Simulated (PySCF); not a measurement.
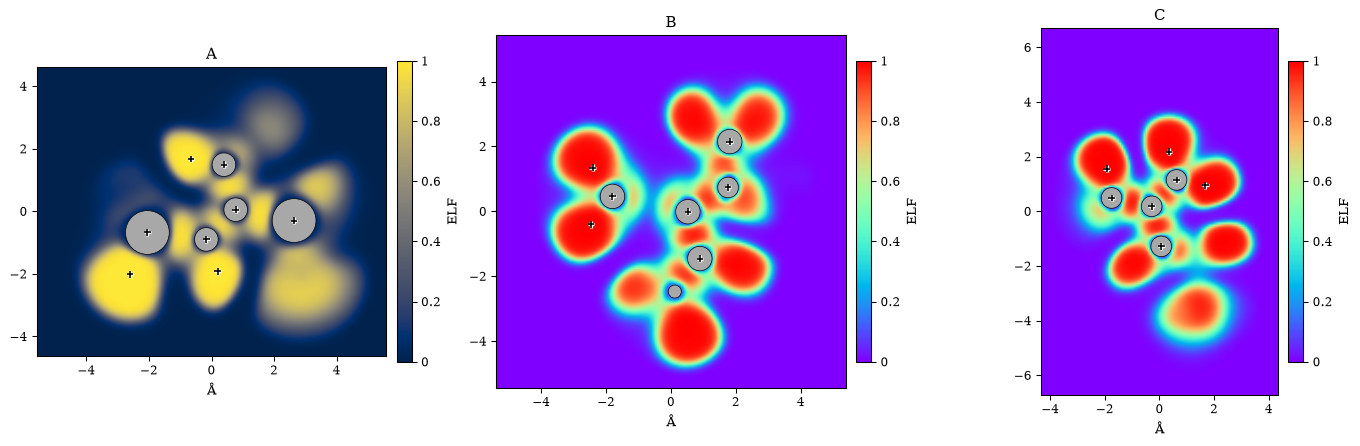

The electron localisation function of 3 systems, each on a plane through atoms (crosses mark nuclei in the plane; grey discs cover the cores).

Method: PBE0/pcSseg-1, SCF density, gas phase, non-relativistic (PySCF).

System 1: C4H9Cl3OSi2 (SMILES CO[SiH2]/C=C(/[SiH2]Cl)C(Cl)Cl), the plane of atoms Si3, C4 and H16. Geometry: GFN2-xTB.

| atom | x (Å) | y (Å) | z (Å) |
| --- | --- | --- | --- |
| C | -2.6014 | -0.0680 | 1.2117 |
| O | -2.2266 | -0.8261 | 0.0977 |
| Si | -1.5635 | -0.3688 | -1.3093 |
| C | 0.1098 | 0.4993 | -1.0814 |
| C | 1.1338 | 0.1182 | -0.3146 |
| Si | 2.7672 | 1.0758 | -0.1689 |
| Cl | 2.3748 | 2.9884 | -0.6678 |
| C | 1.0596 | -1.1319 | 0.4873 |
| Cl | 0.8773 | -0.7186 | 2.2153 |
| Cl | 2.5519 | -2.0736 | 0.2868 |
| H | -2.9606 | -0.7559 | 1.9778 |
| H | -3.3991 | 0.6313 | 0.9522 |
| H | -1.7517 | 0.4951 | 1.6044 |
| H | -2.4075 | 0.5808 | -2.0379 |
| H | -1.4407 | -1.6791 | -1.9324 |
| H | 0.2456 | 1.4270 | -1.6246 |
| H | 3.2693 | 1.0498 | 1.1989 |
| H | 3.7308 | 0.5433 | -1.1279 |
| H | 0.2211 | -1.7779 | 0.2253 |

System 2: C7H13Al (SMILES C=C(C)[C@H]1C[CH2][AlH][CH2]1), the plane of atoms H9, C1 and H10. Geometry: GFN2-xTB.

```xyz
21

C    -2.1025   -0.6259   -0.6953
C    -1.4107    0.0827    0.1836
C    -2.0882    0.9377    1.2135
C     0.0967    0.1353    0.2033
C     0.7669   -1.2252   -0.0753
C     2.2899   -1.1275    0.1642
Al    2.5416    0.6554   -0.7023
C     0.6216    1.1900   -0.8101
H    -1.6332   -1.2398   -1.4441
H    -3.1796   -0.6198   -0.7009
H    -1.7416    1.9683    1.1393
H    -1.8466    0.5790    2.2144
H    -3.1680    0.9218    1.0897
H     0.4158    0.4476    1.2071
H     0.5883   -1.4957   -1.1189
H     0.3055   -1.9925    0.5525
H     2.4846   -1.1589    1.2448
H     2.7873   -2.0116   -0.2484
H     3.8234    1.3890   -1.1416
H     0.1320    1.0149   -1.7773
H     0.3080    2.1921   -0.4985
```

System 3: C7H13NSi, the plane of atoms C2, C3 and N4. Geometry: GFN2-xTB.

```yaml
atoms:
  - { symbol: C, position_ang: [-0.4024, 2.6500, 0.1275] }
  - { symbol: C, position_ang: [-0.6467, 1.4775, 0.6903] }
  - { symbol: C, position_ang: [-0.0771, 0.1592, 0.2952] }
  - { symbol: N, position_ang: [-0.9441, -0.8555, 0.8516] }
  - { symbol: C, position_ang: [-2.0212, -1.4337, 0.0931] }
  - { symbol: C, position_ang: [-0.8465, -2.2407, 0.4952] }
  - { symbol: C, position_ang: [0.3303, 0.0703, -1.2008] }
  - { symbol: C, position_ang: [1.8575, 0.2405, -1.0787] }
  - { symbol: Si, position_ang: [1.7909, 0.0047, 0.8154] }
  - { symbol: H, position_ang: [0.2536, 2.7671, -0.7187] }
  - { symbol: H, position_ang: [-0.8556, 3.5538, 0.4978] }
  - { symbol: H, position_ang: [-1.3032, 1.4188, 1.5487] }
  - { symbol: H, position_ang: [-2.1346, -1.1727, -0.9540] }
  - { symbol: H, position_ang: [-2.9565, -1.5465, 0.6258] }
  - { symbol: H, position_ang: [-0.1478, -2.5603, -0.2716] }
  - { symbol: H, position_ang: [-0.9350, -2.9321, 1.3235] }
  - { symbol: H, position_ang: [0.0872, -0.9056, -1.6195] }
  - { symbol: H, position_ang: [-0.1545, 0.8263, -1.8185] }
  - { symbol: H, position_ang: [2.1821, 1.2326, -1.3861] }
  - { symbol: H, position_ang: [2.4230, -0.4789, -1.6679] }
  - { symbol: H, position_ang: [2.1706, -1.3250, 1.2897] }
  - { symbol: H, position_ang: [2.3196, 1.0696, 1.6603] }
```

### Which map belongs to which system?

Panel A is system 1, C4H9Cl3OSi2: the plane holds Si, C and H. C–C (1.33 Å): the ELF peaks at about 0.90 between the atoms; a short, multiple covalent bond. Panel B is system 3, C7H13NSi: the plane holds C, N and H. C–N (1.43 Å): the ELF peaks at about 0.85 between the atoms (a covalent bond). Panel C is system 2, C7H13Al: the plane holds C and H. C–C (1.32 Å): the ELF peaks at about 0.90 between the atoms (a multiple bond).

Cost: 3 timed runs behind this (PBE0/pcSseg-1 NMR shielding; inputs of 19 to 22 atoms) needed 77 s to 2.2 min of wall time each, on one thread of Arm Neoverse N1. The hosts were shared with other jobs, which can slow a run.
